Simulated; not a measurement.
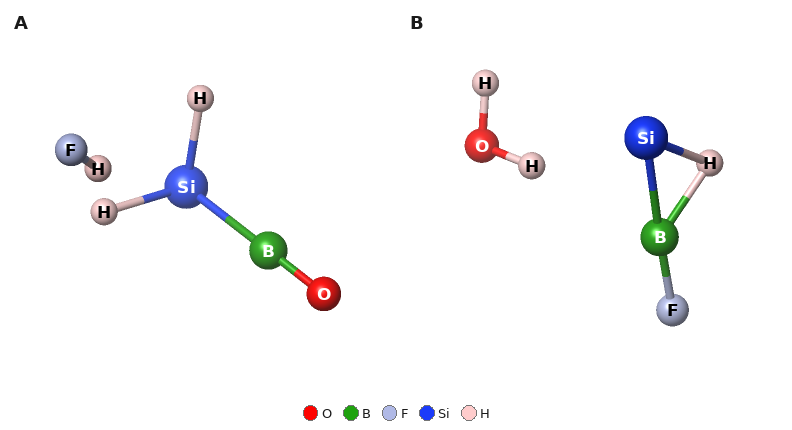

2 stationary structures of one formula. Charge −1, singlet. Geometries: PBE-D4/def2-SVPD. Electronic energies: PBE-D4/def2-SVPD, without zero-point energy. No frequency run is at hand to confirm each as a minimum. Each is one conformer, not always the lowest.

Question: Which structure is the most stable?

Answer: A is lowest (C1); B lies 42.0 kcal/mol above it (C1).

Timing: of two timed runs behind this (inputs of 7 atoms), the shorter needed 68 s of wall time and the longer 97 s, on 2 threads of Arm Neoverse V2. The hosts were shared, and the program was a development build.
